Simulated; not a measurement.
The americium ion Am⁸⁵⁺; electrons: [Ne]. Method: Dirac Kohn-Sham, BLYP, spin-unpolarised, spherical densities, finite nucleus; computed with the in-house radial solver.

Wanted: the large and small radial components of the 2p3/2 spinor.

The spinor has κ = −2: the large component has l = 1 and 0 radial nodes, the small one has l = 2. The small component carries 2.8 % of the norm; ⟨r⟩ = 0.0529 bohr and the eigenvalue is −26.95 keV.

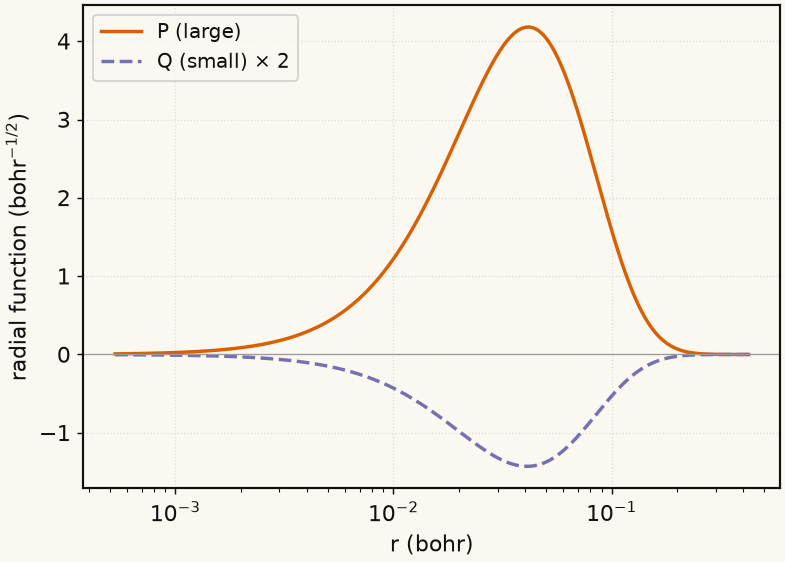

Run time: the run behind this needed 0.03 s of wall time on one thread (processor not recorded).
